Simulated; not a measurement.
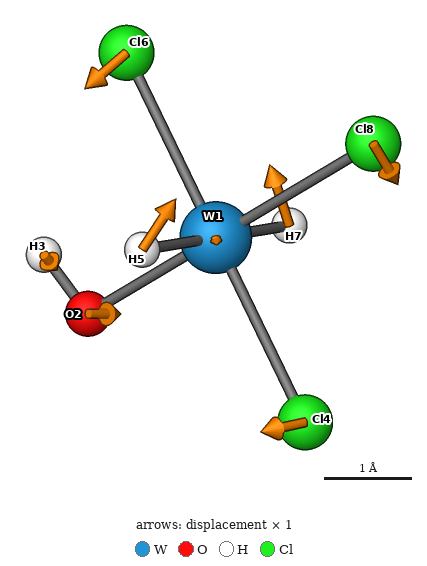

A relaxation of WH$_{3}$OCl$_{3}$. The starting structure is drawn; orange arrows show the displacements, at their true length. The two geometries are superimposed by the best rigid fit.

The picture is a ball-and-stick view, seen at a tilt.

The run prepares the start of a later molecular dynamics calculation, from a guessed geometry.

Computed with RKS PBE-D4/def2-SVP.

Input
```yaml
crystal:
  periodic: [false, false, false]
  atoms:
    - { symbol: W, position_ang: [0.0, 0.0, 0.0] }
    - { symbol: O, position_ang: [0.0, 0.0, 1.94] }
    - { symbol: H, position_ang: [-0.9095, -0.2814, 2.2771] }
    - { symbol: Cl, position_ang: [2.39, 0.0, 0.0] }
    - { symbol: H, position_ang: [0.0, 1.72, 0.0] }
    - { symbol: Cl, position_ang: [-2.39, 0.0, 0.0] }
    - { symbol: H, position_ang: [0.0, -1.72, 0.0] }
    - { symbol: Cl, position_ang: [0.0, 0.0, -2.39] }
basis:
  gaussian: { orbitals: def2-SVP }
hamiltonian:
  xc: pbe
  dispersion: d4
relax:
  f_tol: 0.02
  max_steps: 40
output:
  orbitals: {}
```

Launched with:
```bash
dft run input.yaml --threads 4 --pin off --max-ram 5120MiB --backend cpu --events-out ev --progress --plain --runs-dir out
```

What happened in the run?

Answer. The atom that moves furthest after the best rigid fit is H7 (0.79 Å). By element the largest moves are H 0.79 Å, Cl 0.68 Å, O 0.54 Å, W 0.11 Å. Near-neighbour distances that change, for instance: W1–Cl4 2.390 → 2.306 Å, W1–O2 1.940 → 1.904 Å, O2–H3 1.010 → 0.978 Å, W1–H5 1.720 → 1.693 Å. Among the angles between lasting bonds that change: H5–W1–H7 180.0° → 126.6°, Cl4–W1–H7 90.0° → 131.9°, O2–W1–H5 90.0° → 127.9°. After 21 accepted moves (22 points after the start) the energy has fallen by 47.2 kcal/mol. The largest force component goes from 2.3 to 0.014 eV/Å. The line search rejected the trial step at point 21 of the run, counted from 0. The run took 49 s on 4 threads of Intel(R) Xeon(R) Platinum 8259CL CPU @ 2.50GHz (Skylake/Cascade Lake), with other jobs on the host, peak memory 0.21 GiB.
